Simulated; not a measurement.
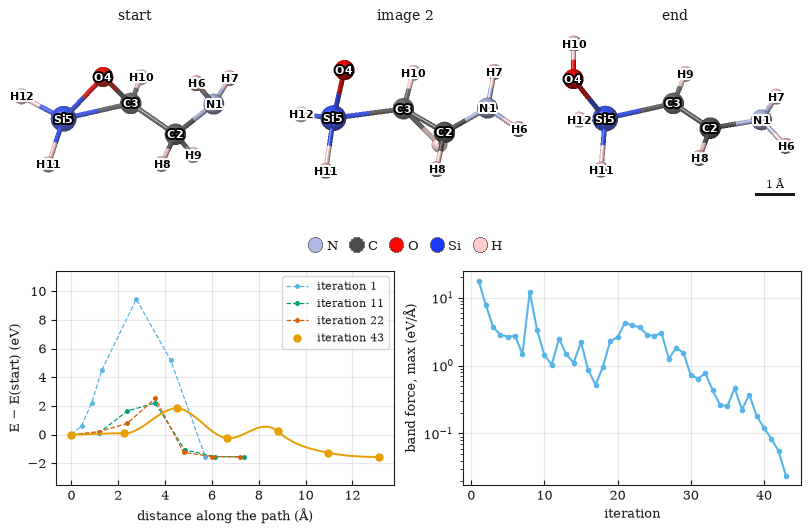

A search for the minimum-energy path of C2H7NOSi by the nudged elastic band. Images are numbered from 0 (start) to 6 (end). The plot follows the band through its iterations. A ball-and-stick model, seen at a tilt.

These are results of RKS PBE0-D4/def2-SVP, not measurements. Settings: 5 movable images; climbing image; force threshold 0.03 eV/Å; iteration limit 60; starting path through a guess of the saddle point.

Q: Judge this run.

A: The run is converged, with reservations. The band converged in 43 iterations. The largest component of the band force went from 18 to 0.024 eV/Å. The climbing image converged on the top of the path. Its vibrational analysis gives one imaginary mode (825i cm⁻¹), as a transition state must have. The first iteration put the highest image at 9.45 eV. Forward barrier 1.83 eV, backward barrier 3.39 eV, with image 2 at the top; the reaction energy is −1.56 eV. The profile has 2 maxima (images 2, 4) with a dip at image 3 (−0.25 eV), so the process runs in steps.

The run took 3.6 min on 2 threads of AMD EPYC 9R45 96-Core Processor (Zen 5), with other jobs on the host, peak memory 0.26 GiB.
